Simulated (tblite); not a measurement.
**Geometry relaxation, with input and output: C4H8BNO3 (part 1 of 2)**

C4H8BNO3, computed with GFN2-xTB geometry optimisation, gas phase (tblite 0.8.0).

It belongs to a series of runs on one base structure; here: H on C replaced by CONH2.

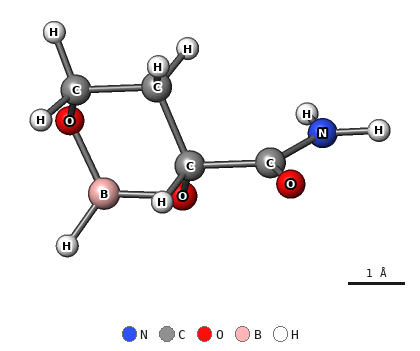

The input geometry (ball-and-stick view, seen at a tilt). Bond lengths as drawn: B–H 1.18 Å, B–O 1.46 to 1.47 Å, C–C 1.51 to 1.56 Å, C–H 1.10 to 1.12 Å, C–N 1.43 Å, C–O 1.24 to 1.43 Å and H–N 1.04 to 1.06 Å.

### Key numbers

| quantity | value |
| --- | --- |
| outcome | converged |
| total energy | −791.9648 eV |
| hardware | 1 CPU thread, shared host |
| wall time | 1.1 s |
| peak memory | 0.18 GiB |

### Input file
```
{"job": {"kind": "relax", "xc": "GFN2-xTB", "basis": "xTB"}, "charge": 0, "multiplicity": 1}
N     -2.373500    -0.411900     0.968100
C     -1.885500     0.158800    -0.253900
O     -2.633600     0.845300    -0.965200
C     -0.446800    -0.035800    -0.653200
C      0.465100     0.858300     0.234300
C      1.940400     0.558400    -0.107900
O      2.253200    -0.813900     0.030100
B      1.324900    -1.565600    -0.816500
O     -0.108700    -1.419600    -0.507900
H     -3.381600    -0.260800     1.251000
H     -1.765300    -0.972300     1.592500
H     -0.351600     0.261300    -1.713100
H      0.244300     1.933200     0.036300
H      0.294600     0.653900     1.303100
H      2.582300     1.141300     0.599800
H      2.192700     0.919900    -1.119100
H      1.642000    -1.838500    -1.921800
```

The first line tells a small driver script what to run in tblite; the rest is the geometry in Å.

Run as:
```bash
OMP_NUM_THREADS=1 python <driver script> task.json out
```

### Log
```
step      E/eV     max force
  0    -789.82897    3.303
  1    -790.24192    2.380
  2    -790.38324    2.636
  3    -790.47993    1.006
  4    -790.54494    0.969
  5    -790.63355    1.115
  6    -790.74130    1.126
  7    -790.88323    1.761
  8    -791.01745    1.534
  9    -791.27580    1.025
 10    -791.36450    0.945
 11    -791.50075    0.769
 12    -791.56619    0.716
 13    -791.61601    0.794
 14    -791.65134    0.515
 15    -791.68789    0.460
 16    -791.71872    0.364
 17    -791.73870    0.365
 18    -791.75281    0.302
 19    -791.76680    0.269
 20    -791.78003    0.264
 21    -791.79034    0.224
 22    -791.79793    0.218
 23    -791.80461    0.221
 24    -791.81101    0.185
 25    -791.81606    0.174
 26    -791.81951    0.157
 27    -791.82248    0.151
 28    -791.82600    0.171
 29    -791.83090    0.210
 30    -791.83533    0.218
 31    -791.83969    0.180
 32    -791.84400    0.160
 33    -791.84834    0.150
 34    -791.85215    0.143
 35    -791.85548    0.170
 36    -791.85904    0.165
 37    -791.86323    0.204
 38    -791.86762    0.184
 39    -791.87133    0.124
 40    -791.87420    0.137
 41    -791.87683    0.134
 42    -791.87987    0.150
 43    -791.88342    0.144
 44    -791.88724    0.156
 45    -791.89100    0.181
 46    -791.89427    0.180
 47    -791.89688    0.189
 48    -791.89971    0.130
 49    -791.90293    0.146
 50    -791.90526    0.152
 51    -791.90878    0.118
 52    -791.91156    0.117
 53    -791.91431    0.105
 54    -791.91660    0.103
 55    -791.91881    0.133
 56    -791.92094    0.139
 57    -791.92268    0.169
 58    -791.92469    0.135
 59    -791.92727    0.135
 60    -791.93385    0.268
 61    -791.93714    0.172
 62    -791.94095    0.179
 63    -791.94319    0.101
 64    -791.94447    0.094
 65    -791.94647    0.098
 66    -791.94801    0.096
 67    -791.94937    0.107
 68    -791.95029    0.212
 69    -791.95119    0.105
 70    -791.95215    0.068
 71    -791.95279    0.048
 72    -791.95322    0.049
 73    -791.95354    0.056
 74    -791.95384    0.054
 75    -791.95425    0.054
 76    -791.95478    0.043
 77    -791.95534    0.051
 78    -791.95581    0.058
 79    -791.95623    0.053
 80    -791.95665    0.054
 81    -791.95712    0.061
 82    -791.95754    0.074
 83    -791.95799    0.047
 84    -791.95849    0.089
 85    -791.95904    0.084
 86    -791.95962    0.054
 87    -791.96030    0.049
 88    -791.96071    0.059
 89    -791.96121    0.069
 90    -791.96166    0.064
 91    -791.96200    0.047
 92    -791.96220    0.031
 93    -791.96234    0.029
 94    -791.96249    0.026
 95    -791.96265    0.028
 96    -791.96284    0.039
 97    -791.96307    0.072
 98    -791.96332    0.068
 99    -791.96361    0.080
100    -791.96393    0.060
101    -791.96425    0.062
102    -791.96442    0.073
103    -791.96462    0.040
104    -791.96471    0.029
105    -791.96475    0.016
106    -791.96477    0.013
107    -791.96479    0.013
108    -791.96481    0.017
109    -791.96482    0.013
110    -791.96483    0.008
```

### Trajectory as extended XYZ (Å, eV, eV/Å), 13 of the 111 frames kept, from step=0 to step=110
```
17
Properties=species:S:1:pos:R:3:forces:R:3 step=0 energy=-789.82897
N    -2.3735   -0.4119    0.9681    0.4500   0.8150  -1.3500
C    -1.8855    0.1588   -0.2539   -3.1180   0.3820   1.0220
O    -2.6336    0.8453   -0.9652    1.2060  -1.2470   1.4670
C    -0.4468   -0.0358   -0.6532    0.2990  -0.3040   1.0400
C     0.4651    0.8583    0.2343    0.0090   0.3420  -0.3870
C     1.9404    0.5584   -0.1079    0.0680   0.8790   0.9490
O     2.2532   -0.8139    0.0301   -1.3580  -0.8660  -1.6990
B     1.3249   -1.5656   -0.8165   -0.8130   1.7280   1.2120
O    -0.1087   -1.4196   -0.5079    2.3220   0.1580  -0.7980
H    -3.3816   -0.2608    1.2510    1.8630  -0.2140  -0.7050
H    -1.7653   -0.9723    1.5925   -0.6830   0.6340  -0.9390
H    -0.3516    0.2613   -1.7131   -0.0250  -0.0420   0.2380
H     0.2443    1.9332    0.0363    0.1100  -0.7160   0.1180
H     0.2946    0.6539    1.3031   -0.0150  -0.0490  -0.4130
H     2.5823    1.1413    0.5998   -0.2290  -0.5550  -0.3080
H     2.1927    0.9199   -1.1191   -0.1630  -0.2120   0.0420
H     1.6420   -1.8385   -1.9218    0.0750  -0.7330   0.5120
17
Properties=species:S:1:pos:R:3:forces:R:3 step=9 energy=-791.27580
N    -2.2900   -0.3624    0.9584   -0.1130  -0.1000   0.1850
C    -1.9531    0.1951   -0.2034    0.5150   0.1830  -0.8670
O    -2.7193    0.8417   -0.8984    0.6010  -0.4190   0.5880
C    -0.4606    0.0216   -0.5890   -0.1920   0.0160  -0.5150
C     0.4425    0.8940    0.3075    0.1190  -0.3660  -0.3510
C     1.9192    0.6562   -0.0773   -0.2330  -0.6930  -0.6510
O     2.2606   -0.7140   -0.3509   -0.4830   0.1790  -0.2230
B     1.3267   -1.5273   -0.9044   -0.0260  -0.3920   0.3510
O    -0.0234   -1.3358   -0.7145    0.1940   0.2930  -0.1080
H    -3.2765   -0.2575    1.1297   -0.0350  -0.4170   0.5970
H    -1.6611   -1.0083    1.4248   -0.5220   0.2090  -0.1210
H    -0.4535    0.3860   -1.6223    0.2670   0.3920  -0.1080
H     0.1826    1.9301    0.0587    0.1010  -0.1380   0.4930
H     0.2692    0.6534    1.3683    0.0580   0.1910  -0.3750
H     2.6059    1.0086    0.6915    0.0020   0.1110  -0.0920
H     2.1109    1.0939   -1.0710    0.0590   0.6280   0.4880
H     1.7127   -2.4633   -1.5510   -0.3110   0.3240   0.7090
17
Properties=species:S:1:pos:R:3:forces:R:3 step=18 energy=-791.75281
N    -2.2439   -0.3795    0.9443   -0.0670  -0.0120  -0.1730
C    -1.9285    0.1930   -0.2443    0.1870  -0.0710   0.0460
O    -2.6968    0.8643   -0.8924   -0.1410  -0.0760   0.2260
C    -0.4636    0.0597   -0.6856    0.1300   0.1850  -0.0590
C     0.4448    0.8652    0.2610    0.0210  -0.0090  -0.0140
C     1.9069    0.6739   -0.1619    0.0090   0.0180   0.0540
O     2.2279   -0.6453   -0.5512   -0.0490  -0.0060  -0.0310
B     1.2772   -1.5480   -0.8508   -0.0710  -0.0650   0.0990
O    -0.0553   -1.2904   -0.8358   -0.0500   0.1950   0.2250
H    -3.2125   -0.3605    1.2216   -0.0560   0.0460  -0.0310
H    -1.6731   -1.0748    1.3969    0.1450   0.0720  -0.2410
H    -0.3960    0.5422   -1.6694   -0.1070  -0.0550  -0.1400
H     0.2005    1.9271    0.1729   -0.0860  -0.1140   0.0840
H     0.2826    0.5590    1.2972    0.0870  -0.1180  -0.0770
H     2.5753    0.9128    0.6731    0.0090   0.1000  -0.0330
H     2.1314    1.3469   -1.0012    0.0480  -0.1040   0.0230
H     1.6162   -2.6338   -1.1180   -0.0080   0.0130   0.0420
17
Properties=species:S:1:pos:R:3:forces:R:3 step=28 energy=-791.82600
N    -2.2126   -0.4209    0.8889   -0.0150   0.0200  -0.0130
C    -1.9365    0.2279   -0.2619    0.0240  -0.0270   0.0860
O    -2.7491    0.9034   -0.8476    0.0560   0.0530   0.0010
C    -0.4775    0.1076   -0.7155    0.1610   0.0500   0.0290
C     0.4493    0.8721    0.2418    0.0950   0.0220   0.0580
C     1.9130    0.6934   -0.1895   -0.0420   0.0630   0.0880
O     2.2086   -0.6386   -0.5579    0.0540   0.0260   0.0320
B     1.2378   -1.5446   -0.7702   -0.0410   0.0630  -0.0250
O    -0.0868   -1.2531   -0.7756   -0.1060  -0.0450  -0.0300
H    -3.1673   -0.3992    1.2071   -0.0310  -0.0920   0.0490
H    -1.5818   -1.0983    1.2814    0.0010  -0.0030  -0.0960
H    -0.4175    0.5398   -1.7217    0.0350   0.0200  -0.0570
H     0.1842    1.9286    0.2777    0.0140  -0.0230  -0.0530
H     0.3287    0.4484    1.2415   -0.0240  -0.0010   0.0150
H     2.5817    0.9354    0.6513   -0.0890   0.0320  -0.1110
H     2.1662    1.3606   -1.0256   -0.0870  -0.1320  -0.0110
H     1.5527   -2.6506   -0.9675   -0.0040  -0.0260   0.0380
17
Properties=species:S:1:pos:R:3:forces:R:3 step=37 energy=-791.86323
N    -2.1834   -0.4430    0.8580   -0.0200  -0.0480  -0.0480
C    -1.9285    0.2814   -0.2539   -0.0420  -0.0540  -0.0150
O    -2.7159    1.0160   -0.8000   -0.0120  -0.0080   0.1310
C    -0.4748    0.1394   -0.7139    0.1200  -0.0090  -0.0020
C     0.4500    0.8762    0.2577    0.0990   0.0570   0.0570
C     1.8976    0.6919   -0.2005   -0.0270   0.0930  -0.0180
O     2.1916   -0.6617   -0.4887    0.0410   0.0470   0.1190
B     1.2057   -1.5504   -0.7158    0.0130   0.0860   0.0650
O    -0.1111   -1.2287   -0.7725   -0.0430  -0.1060  -0.0270
H    -3.1277   -0.5253    1.1992    0.0020   0.0430  -0.0500
H    -1.5217   -1.1568    1.1159   -0.0550  -0.0390  -0.0040
H    -0.3859    0.5701   -1.7168   -0.0430   0.0620  -0.0740
H     0.1902    1.9323    0.3084    0.0180   0.0090  -0.0060
H     0.3335    0.4269    1.2458   -0.0200   0.0390   0.0530
H     2.5898    1.0280    0.5873   -0.0610  -0.1190  -0.1540
H     2.0810    1.2852   -1.1045    0.0460  -0.0050  -0.0120
H     1.5027   -2.6696   -0.8491   -0.0160  -0.0480  -0.0150
17
Properties=species:S:1:pos:R:3:forces:R:3 step=46 energy=-791.89427
N    -2.1842   -0.5592    0.7849   -0.0880   0.0180   0.0530
C    -1.9049    0.2964   -0.2160   -0.0160   0.0220  -0.1200
O    -2.6760    1.1237   -0.6391   -0.0580   0.0870   0.0350
C    -0.4638    0.1782   -0.7143    0.0530  -0.0320   0.0160
C     0.4607    0.9157    0.2613    0.1310   0.0130  -0.0010
C     1.8928    0.6970   -0.2234    0.0370  -0.0130  -0.0020
O     2.1775   -0.6810   -0.3643    0.1050  -0.0400   0.0270
B     1.1864   -1.5502   -0.6334    0.0550   0.0320  -0.0720
O    -0.1039   -1.1872   -0.8135   -0.1040  -0.1100   0.0970
H    -3.1275   -0.5893    1.1359    0.0220  -0.0750   0.0180
H    -1.5503   -1.3151    0.9805   -0.0460  -0.0470  -0.0210
H    -0.3835    0.6285   -1.7107   -0.1160   0.0750  -0.0120
H     0.2086    1.9742    0.3019    0.0270   0.0000  -0.0570
H     0.3442    0.4856    1.2597    0.0090  -0.0030  -0.0260
H     2.6355    1.0957    0.4739   -0.0590   0.0600   0.0660
H     2.0299    1.1807   -1.1971    0.0470   0.0420  -0.0280
H     1.4514   -2.6819   -0.7299    0.0000  -0.0280   0.0270
17
Properties=species:S:1:pos:R:3:forces:R:3 step=55 energy=-791.91881
N    -2.2260   -0.6461    0.7269   -0.0070  -0.0300   0.0550
C    -1.9052    0.3121   -0.1625   -0.0220   0.0470  -0.0680
O    -2.6387    1.2219   -0.4755    0.0660  -0.0340   0.0790
C    -0.4717    0.1987   -0.7020    0.0250  -0.0410   0.0180
C     0.4873    0.9455    0.2295    0.0800   0.0570   0.0040
C     1.9166    0.6985   -0.2471    0.0560  -0.0350  -0.0320
O     2.1979   -0.6877   -0.2973    0.0070  -0.0190  -0.0110
B     1.1929   -1.5406   -0.5786   -0.0480   0.0400  -0.0070
O    -0.0898   -1.1609   -0.8003   -0.0790  -0.1060   0.0110
H    -3.1620   -0.6726    1.0971   -0.0010  -0.0180  -0.0250
H    -1.6315   -1.4518    0.8353   -0.0050   0.0400  -0.0600
H    -0.4583    0.6605   -1.6985    0.0220  -0.0550  -0.0150
H     0.2647    2.0081    0.2373   -0.0610   0.0870   0.0100
H     0.3834    0.5398    1.2394   -0.0240   0.0460  -0.0020
H     2.6409    1.1594    0.4324    0.0010  -0.0560   0.0270
H     2.0709    1.1119   -1.2515   -0.0410   0.0630   0.0130
H     1.4219   -2.6848   -0.6282    0.0300   0.0140   0.0040
```

Hardware: one thread of Arm Neoverse N1. The machine was shared with other jobs.
